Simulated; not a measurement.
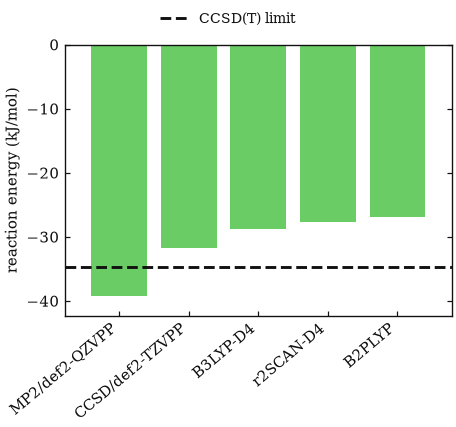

Electronic reaction energy of CH₆FNSn ([CH3][SnH]([NH2])[F]) + HCl (Cl) → CH₆ClNSn ([CH3][SnH]([NH2])[Cl]) + HF (F) (SMILES in brackets) at several levels (functionals in def2-TZVPP unless a basis is named), isolated molecules at PBE0-D4 triple-zeta geometries, minima by their frequencies, no zero-point or thermal terms. The line is frozen-core CCSD(T) at the basis limit (MP2 extrapolated from triple and quadruple zeta, plus CCSD(T) less MP2 in a smaller set). B2PLYP holds a correlation term that converges slowly with the basis, so part of the distance to the limit is basis error. No dispersion term is added to B2PLYP. The distance of MP2/def2-QZVPP and CCSD/def2-TZVPP to the limit includes basis error. Core potentials past Kr.

**Which level comes closest to the line (CCSD(T) limit), and which misses most?**

Closest CCSD/def2-TZVPP (−31.8 kJ/mol), against −34.7 kJ/mol; farthest B2PLYP (−27.0 kJ/mol).

**What do zero-point energy and temperature add?**

Zero-point change 4.9 kJ/mol; at 298.15 K and 1 bar the CCSD(T) limit plus thermal terms gives an enthalpy of reaction of −28.9 and a free energy of −28.9 kJ/mol (harmonic PBE0-D4 modes, ideal gas).

Caveats: outer-core shells are correlated without core-valence functions, which makes the correlated values less sure; spin-orbit coupling is left out, and with Sn it can shift these values.
